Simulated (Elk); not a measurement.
## Yb: single-point calculation

System: Yb (Fm-3m, 4 atoms in the cell).
Method: DFT, LDA (Perdew-Wang), all-electron APW+lo, core hole, Dirac cores, scalar-relativistic bands, no spin polarisation (Elk 11.2.3 (patched build)).

The structure was built on a prototype by a generator; it need not be a known phase. It belongs to a series of runs on one base structure; here: hole of 1 electron in 4d5/2 of atom 1 (Yb); settings varied at random: autolinengy True, nrmtscf 2.

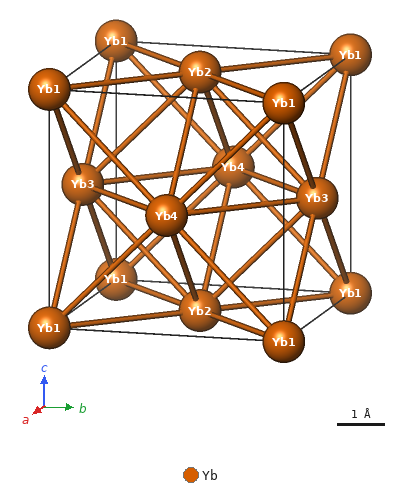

Figure 1. The input geometry (ball-and-stick view of the cell of the calculation, seen slightly off an axis; atoms are numbered from 1 in the order of the input). Near neighbours in the crystal (not all of them lie inside the picture): Yb has 12 Yb at 3.69 Å.

**Input (elk.in)**
```
tasks
  0

xctype
  3

rgkmax
  7.0

gmaxvr
  12.0

lmaxapw
  8

lmaxo
  6

lmaxi
  3

nrmtscf
  2

nempty
  10

epspot
  1e-06

epsengy
  1e-05

maxscl
  120

lradstp
  4

swidth
  0.003

autolinengy
  .true.

sppath
  './'

avec
  9.87036224124 0.00000000000 0.00000000000
  0.00000000000 9.87036224124 0.00000000000
  0.00000000000 0.00000000000 9.87036224124

atoms
  2
  'Yb_h1.in'
  1
  0.000000000000 0.000000000000 0.000000000000   0.000 0.000 0.000
  'Yb.in'
  3
  0.500000000000 0.500000000000 0.000000000000   0.000 0.000 0.000
  0.500000000000 0.000000000000 0.500000000000   0.000 0.000 0.000
  0.000000000000 0.500000000000 0.500000000000   0.000 0.000 0.000

ngridk
  5 5 5
```

**Species file Yb.in**
```
 'Yb'                                       : spsymb
 'ytterbium'                                : spname
  -70.0000                                  : spzn
   315432.6237                              : spmass
  0.239046E-06    3.0800    47.9984    700    : rminsp, rmt, rmaxsp, nrmt
  20                                        : nstsp
   1   0   1   2.00000  T                   : nsp, lsp, ksp, occsp, spcore
   2   0   1   2.00000  T
   2   1   1   2.00000  T
   2   1   2   4.00000  T
   3   0   1   2.00000  T
   3   1   1   2.00000  T
   3   1   2   4.00000  T
   3   2   2   4.00000  T
   3   2   3   6.00000  T
   4   0   1   2.00000  T
   4   1   1   2.00000  T
   4   1   2   4.00000  T
   4   2   2   4.00000  T
   4   2   3   6.00000  T
   4   3   3   6.00000  F
   4   3   4   8.00000  F
   5   0   1   2.00000  F
   5   1   1   2.00000  F
   5   1   2   4.00000  F
   6   0   1   2.00000  F
   1                                        : apword
    0.1500   0  F                           : apwe0, apwdm, apwve
   0                                        : nlx
   7                                        : nlorb
   0   2                                    : lorbl, lorbord
    0.1500   0  F                           : lorbe0, lorbdm, lorbve
    0.1500   1  F
   1   2                                    : lorbl, lorbord
    0.1500   0  F                           : lorbe0, lorbdm, lorbve
    0.1500   1  F
   2   2                                    : lorbl, lorbord
    0.1500   0  F                           : lorbe0, lorbdm, lorbve
    0.1500   1  F
   3   2                                    : lorbl, lorbord
    0.1500   0  F                           : lorbe0, lorbdm, lorbve
    0.1500   1  F
   3   2                                    : lorbl, lorbord
    0.1500   0  F                           : lorbe0, lorbdm, lorbve
   -0.0982   0  T
   0   2                                    : lorbl, lorbord
    0.1500   0  F                           : lorbe0, lorbdm, lorbve
   -2.0212   0  T
   1   2                                    : lorbl, lorbord
    0.1500   0  F                           : lorbe0, lorbdm, lorbve
   -0.9503   0  T
```

Machine: 1 thread of Arm Neoverse V1, 24 GiB of memory available, shared host.

Launch command:
```bash
OMP_NUM_THREADS=1 elk
```

**Standard output**
```
┌─────────────────────────────────┐
│ Elk code version 11.2.3 started │
└─────────────────────────────────┘

┌──────────────────┐
│ Current task : 0 │
└──────────────────┘

┌──────────────────┐
│ Elk code stopped │
└──────────────────┘
```

**INFO.OUT (set-up, first and last loops)**
```
┌─────────────────────────┐
│ Elk code version 11.2.3 │
└─────────────────────────┘

All units are atomic (Hartree, Bohr, etc.)

┌─────────────────────────────────────────────────┐
│ Ground-state run starting from atomic densities │
└─────────────────────────────────────────────────┘

Lattice vectors :
   9.870362241       0.000000000       0.000000000
   0.000000000       9.870362241       0.000000000
   0.000000000       0.000000000       9.870362241

Reciprocal lattice vectors :
  0.6365708931       0.000000000       0.000000000
   0.000000000      0.6365708931       0.000000000
   0.000000000       0.000000000      0.6365708931

Unit cell volume      :    961.6106721
Brillouin zone volume :   0.2579528500

Muffin-tin inner radius fraction :   0.1000000000E-01

Nuclei treated as point charges

Species : 1 (Yb_h1)
 parameters loaded from : Yb_h1.in
 name : ytterbium
 nuclear charge    :   -70.00000000
 electronic charge :    70.00000000
 atomic mass :    315432.6237
 muffin-tin radius :    3.080000000
 number of radial points in muffin-tin :   1397
 inner part over the whole radius :   0.9608422062E-02
 number on inner part of muffin-tin    :   1017
 approximate nuclear radius :   0.9904787079E-04
 number of mesh points to nuclear radius :    551
 atomic positions (lattice), magnetic fields (Cartesian) :
  1 :   0.00000000  0.00000000  0.00000000    0.00000000  0.00000000  0.00000000

Species : 2 (Yb)
 parameters loaded from : Yb.in
 name : ytterbium
 nuclear charge    :   -70.00000000
 electronic charge :    70.00000000
 atomic mass :    315432.6237
 muffin-tin radius :    3.080000000
 number of radial points in muffin-tin :   1397
 inner part over the whole radius :   0.9608422062E-02
 number on inner part of muffin-tin    :   1017
 approximate nuclear radius :   0.9904787079E-04
 number of mesh points to nuclear radius :    551
 atomic positions (lattice), magnetic fields (Cartesian) :
  1 :   0.50000000  0.50000000  0.00000000    0.00000000  0.00000000  0.00000000
  2 :   0.50000000  0.00000000  0.50000000    0.00000000  0.00000000  0.00000000
  3 :   0.00000000  0.50000000  0.50000000    0.00000000  0.00000000  0.00000000

Total number of atoms per unit cell :    4
Total muffin-tin volume :    489.5541654
 ratio of muffin-tin to unit cell volume :   0.5090980992

Spin treatment :
 spin-unpolarised

Number of Bravais lattice symmetries :   48
Number of crystal symmetries         :   48
Crystal has inversion symmetry
Real symmetric eigensolver will be used

k-point grid :      5     5     5
k-point offset :    0.000000000       0.000000000       0.000000000
k-point set is reduced with full crystal symmetry group
Total number of k-points :       10

Muffin-tin radius times maximum |G+k| :    7.000000000
 using average radius
Maximum |G+k| for APW functions       :    2.272727273
Maximum (1/2)|G+k|²                   :    2.582644628
Maximum |G| for potential and density :    12.00000000
Constant for pseudocharge density :    9
 order of it for each species :   16  16
 order of it for pair densities of each species (exact exchange by exxq0 0: 16) :   10  10
Radial integration step length :    4

G-vector grid sizes :     40    40    40
Number of G-vectors :    28113

Maximum angular momentum used for
 APW functions            :    8
 outer part of muffin-tin :    6
 inner part of muffin-tin :    3

Total nuclear charge    :   -280.0000000
Total core charge       :    183.0000000
Total valence charge    :    97.00000000
Total excess charge     :    0.000000000
Total electronic charge :    280.0000000

Effective Wigner radius, rₛ :   0.9359461841

Number of empty states         :     40
Total number of valence states :     89
Total number of core states    :    184

Third-order local-orbitals added for an l without core states : T
Total number of local-orbitals :    136

Exchange-correlation functional :      3     0     0
 Perdew-Wang/Ceperley-Alder, Phys. Rev. B 45, 13244 (1992)
 gradient requirement :    0
 local density approximation (LDA)

Smearing type :    3
 Fermi-Dirac
Smearing width :   0.3000000000E-02
Effective electronic temperature (K) :    947.3250744

Mixing type :    3
 Broyden mixing, J. Phys. A: Math. Gen. 17, L317 (1984)

Kohn-Sham potential initialised from atomic data

┌──────────────────────────────┐
│ Self-consistent loop started │
└──────────────────────────────┘

┌─────────────────┐
│ Loop number : 1 │
└─────────────────┘

Energies :
 Fermi                       :     0.16578805324157
 sum of occupied eigenvalues :     -34443.587235755
 electron kinetic            :      62149.194070659
 core electron kinetic       :      60679.986553496
 Coulomb                     :     -117256.64450029
 Coulomb potential           :     -95915.939264301
 nuclear-nuclear             :     -4552.1782512112
 electron-nuclear            :     -129579.40652129
 Hartree                     :      16874.940272206
 Madelung                    :     -69298.674868144
 xc potential                :     -676.84204211345
 exchange                    :     -1091.7124721068
 correlation                 :     -28.093251436877
 electron entropic           :    -0.68813209568549E-01
 total energy                :     -56227.324966389

Difference between fixed linearisation and Fermi energies (dlefe) :  -0.1125035503

Charges :
 core                        :    183.0000000
 valence                     :    97.00000000
 interstitial                :    10.49798813
 muffin-tins (core leakage)
  species : 1 (Yb_h1)
   atom 1                    :    73.49815147     ( -0.2681643565E-06)
  species : 2 (Yb)
   atom 1                    :    65.33462013     ( -0.2065155016E-06)
   atom 2                    :    65.33462013     ( -0.2065155016E-06)
   atom 3                    :    65.33462013     ( -0.2065155016E-06)
 total in muffin-tins        :    269.5020119
 total calculated charge     :    279.9993048
 total charge                :    280.0000000
 error                       :   0.6952187053E-03

┌─────────────────┐
│ Loop number : 2 │
└─────────────────┘

Energies :
 Fermi                       :     0.13247769586021
 sum of occupied eigenvalues :     -34450.835222895
 electron kinetic            :      62251.795740826
 core electron kinetic       :      60683.739931386
 Coulomb                     :     -117366.55832315
 Coulomb potential           :     -95787.413365172
 nuclear-nuclear             :     -4552.1782512112
 electron-nuclear            :     -129925.85639187
 Hartree                     :      17111.476319929
 Madelung                    :     -69472.851640566
 xc potential                :     -915.21759854867
 exchange                    :     -1098.1204966199
 correlation                 :     -28.245204435814
 electron entropic           :    -0.60022569618676E-01
 total energy                :     -56241.188305952

Difference between fixed linearisation and Fermi energies (dlefe) :  -0.9542433351E-01

Charges :
 core                        :    183.0000000
 valence                     :    97.00000000
 interstitial                :    9.186445524
 muffin-tins (core leakage)
  species : 1 (Yb_h1)
   atom 1                    :    72.26819220     ( -0.2673249213E-06)
  species : 2 (Yb)
   atom 1                    :    66.18178743     ( -0.2146450200E-06)
   atom 2                    :    66.18178743     ( -0.2146450200E-06)
   atom 3                    :    66.18178743     ( -0.2146450200E-06)
 total in muffin-tins        :    270.8135545
 total calculated charge     :    279.9993101
 total charge                :    280.0000000
 error                       :   0.6898801311E-03

RMS change in Kohn-Sham potential (target) :    2.723321038     (  0.1000000000E-05)
Absolute change in total energy (target)   :    13.86333956     (  0.1000000000E-04)

[... loops left out ...]

┌──────────────────┐
│ Loop number : 25 │
└──────────────────┘

Energies :
 Fermi                       :     0.14256853670499
 sum of occupied eigenvalues :     -34444.641690336
 electron kinetic            :      62493.081030758
 core electron kinetic       :      60678.341971300
 Coulomb                     :     -117612.67186108
 Coulomb potential           :     -95420.536055893
 nuclear-nuclear             :     -4552.1782512112
 electron-nuclear            :     -130781.22237652
 Hartree                     :      17720.728766652
 Madelung                    :     -69902.403833135
 xc potential                :     -1517.1866652005
 exchange                    :     -1114.4995865980
 correlation                 :     -28.643984263871
 electron entropic           :    -0.82391364517352E-02
 total energy                :     -56262.742640322

Difference between fixed linearisation and Fermi energies (dlefe) :  -0.7194229755E-01

Charges :
 core                        :    183.0000000
 valence                     :    97.00000000
 interstitial                :    5.448478465
 muffin-tins (core leakage)
  species : 1 (Yb_h1)
   atom 1                    :    68.50853531     ( -0.2688416885E-06)
  species : 2 (Yb)
   atom 1                    :    68.68099541     ( -0.2253001554E-06)
   atom 2                    :    68.68099541     ( -0.2253001554E-06)
   atom 3                    :    68.68099541     ( -0.2253001554E-06)
 total in muffin-tins        :    274.5515215
 total calculated charge     :    279.9994747
 total charge                :    280.0000000
 error                       :   0.5252599646E-03

RMS change in Kohn-Sham potential (target) :   0.4261852093E-07 (  0.1000000000E-05)
Absolute change in total energy (target)   :   0.7798284059E-05 (  0.1000000000E-04)

Convergence targets achieved

┌──────────────────┐
│ Loop number : 26 │
└──────────────────┘

Energies :
 Fermi                       :     0.14256858003661
 sum of occupied eigenvalues :     -34444.641677736
 electron kinetic            :      62493.081037257
 core electron kinetic       :      60678.341977322
 Coulomb                     :     -117612.67185919
 Coulomb potential           :     -95420.536061620
 nuclear-nuclear             :     -4552.1782512112
 electron-nuclear            :     -130781.22236716
 Hartree                     :      17720.728759182
 Madelung                    :     -69902.403828380
 xc potential                :     -1517.1866533728
 exchange                    :     -1114.4995864037
 correlation                 :     -28.643984258726
 electron entropic           :    -0.82391383925003E-02
 total energy                :     -56262.742631734

Difference between fixed linearisation and Fermi energies (dlefe) :  -0.7194229404E-01

Charges :
 core                        :    183.0000000
 valence                     :    97.00000000
 interstitial                :    5.448478600
 muffin-tins (core leakage)
  species : 1 (Yb_h1)
   atom 1                    :    68.50853532     ( -0.2688416316E-06)
  species : 2 (Yb)
   atom 1                    :    68.68099536     ( -0.2253000204E-06)
   atom 2                    :    68.68099536     ( -0.2253000204E-06)
   atom 3                    :    68.68099536     ( -0.2253000204E-06)
 total in muffin-tins        :    274.5515214
 total calculated charge     :    279.9994747
 total charge                :    280.0000000
 error                       :   0.5252599053E-03

┌──────────────────────────────┐
│ Self-consistent loop stopped │
└──────────────────────────────┘

Wrote STATE.OUT
```

**File EVALCORE.OUT**
```
Species :    1 (Yb_h1), atom :    1
 n =  1, l =  0, k =  1 :   -2246.181054
 n =  2, l =  0, k =  1 :   -380.5502050
 n =  2, l =  1, k =  1 :   -363.0962858
 n =  2, l =  1, k =  2 :   -324.6533562
 n =  3, l =  0, k =  1 :   -85.79968176
 n =  3, l =  1, k =  1 :   -78.08862828
 n =  3, l =  1, k =  2 :   -69.92564015
 n =  3, l =  2, k =  2 :   -56.77395987
 n =  3, l =  2, k =  3 :   -54.98746997
 n =  4, l =  0, k =  1 :   -16.88541484
 n =  4, l =  1, k =  1 :   -13.76255735
 n =  4, l =  1, k =  2 :   -11.90080909
 n =  4, l =  2, k =  2 :   -6.754447519
 n =  4, l =  2, k =  3 :   -6.413984779

Species :    2 (Yb), atom :    1
 n =  1, l =  0, k =  1 :   -2245.721687
 n =  2, l =  0, k =  1 :   -380.1091626
 n =  2, l =  1, k =  1 :   -362.6450908
 n =  2, l =  1, k =  2 :   -324.2071154
 n =  3, l =  0, k =  1 :   -85.48092901
 n =  3, l =  1, k =  1 :   -77.76311834
 n =  3, l =  1, k =  2 :   -69.60703774
 n =  3, l =  2, k =  2 :   -56.43486630
 n =  3, l =  2, k =  3 :   -54.65143775
 n =  4, l =  0, k =  1 :   -16.60900443
 n =  4, l =  1, k =  1 :   -13.48738448
 n =  4, l =  1, k =  2 :   -11.63169395
 n =  4, l =  2, k =  2 :   -6.490214205
 n =  4, l =  2, k =  3 :   -6.152111137

Species :    2 (Yb), atom :    2
 n =  1, l =  0, k =  1 :   -2245.721687
 n =  2, l =  0, k =  1 :   -380.1091626
 n =  2, l =  1, k =  1 :   -362.6450908
 n =  2, l =  1, k =  2 :   -324.2071154
 n =  3, l =  0, k =  1 :   -85.48092901
 n =  3, l =  1, k =  1 :   -77.76311834
 n =  3, l =  1, k =  2 :   -69.60703774
 n =  3, l =  2, k =  2 :   -56.43486630
 n =  3, l =  2, k =  3 :   -54.65143775
 n =  4, l =  0, k =  1 :   -16.60900443
 n =  4, l =  1, k =  1 :   -13.48738448
 n =  4, l =  1, k =  2 :   -11.63169395
 n =  4, l =  2, k =  2 :   -6.490214205
 n =  4, l =  2, k =  3 :   -6.152111137

Species :    2 (Yb), atom :    3
 n =  1, l =  0, k =  1 :   -2245.721687
 n =  2, l =  0, k =  1 :   -380.1091626
 n =  2, l =  1, k =  1 :   -362.6450908
 n =  2, l =  1, k =  2 :   -324.2071154
 n =  3, l =  0, k =  1 :   -85.48092901
 n =  3, l =  1, k =  1 :   -77.76311834
 n =  3, l =  1, k =  2 :   -69.60703774
 n =  3, l =  2, k =  2 :   -56.43486630
 n =  3, l =  2, k =  3 :   -54.65143775
 n =  4, l =  0, k =  1 :   -16.60900443
 n =  4, l =  1, k =  1 :   -13.48738448
 n =  4, l =  1, k =  2 :   -11.63169395
 n =  4, l =  2, k =  2 :   -6.490214205
 n =  4, l =  2, k =  3 :   -6.152111137
```

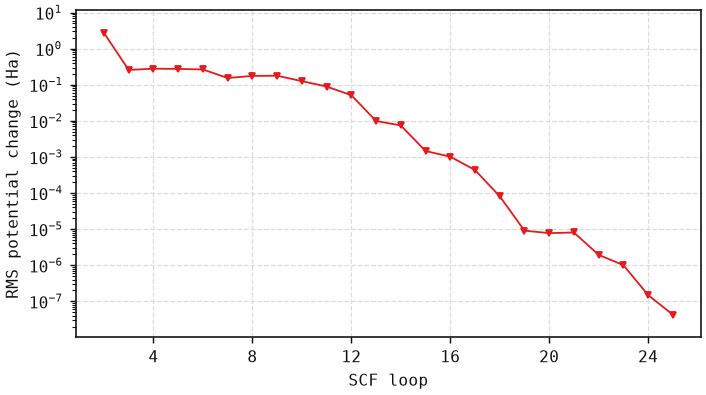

Figure 2. Convergence of the self-consistent field: RMS potential change against the SCF loop. The residual falls almost steadily, with no more than small rises.

**Key numbers**

- outcome: converged
- space group (tolerance 0.01 Å): Fm-3m (225)
- total energy: −56262.742632 hartree
- Fermi energy: 0.142569 hartree
- wall time: 34 s
- peak memory: 0.1 GiB

Settings chosen away from the usual ones: hole of 1 electron in 4d5/2 of atom 1 (Yb); settings drawn wide: autolinengy True, nrmtscf 2.
